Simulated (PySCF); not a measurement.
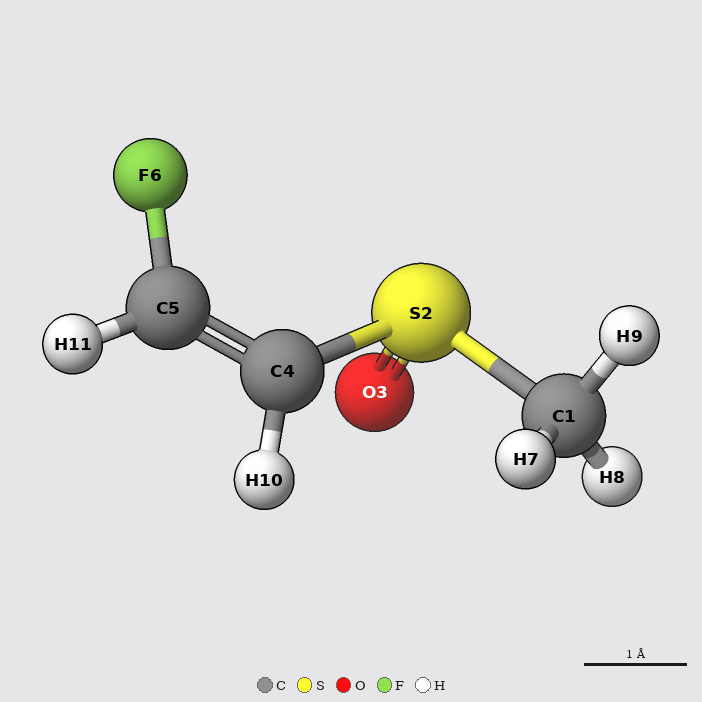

Orthographic view with a scale bar. Geometry: a frame of a GFN2-xTB molecular-dynamics simulation, not a minimum.

Reconstruct the coordinates (Å) as seen: x to the right, y up, z towards the viewer, origin at the mean of the atomic positions.

```xyz
11
C3H5FOS
C    1.91  -0.45  -0.05
S    0.51   0.56  -0.79
O    0.05  -0.22  -1.90
C   -0.86  -0.01   0.36
C   -1.98   0.61   0.44
F   -2.16   1.92   0.19
H    1.54  -0.88   0.85
H    2.39  -1.05  -0.82
H    2.56   0.34   0.42
H   -1.04  -1.08   0.46
H   -2.92   0.26   0.84
```

Timing: the PBE0/pcSseg-1 NMR shielding run behind this (11 atoms in its input) took 26 s of wall time on one thread (processor not recorded).
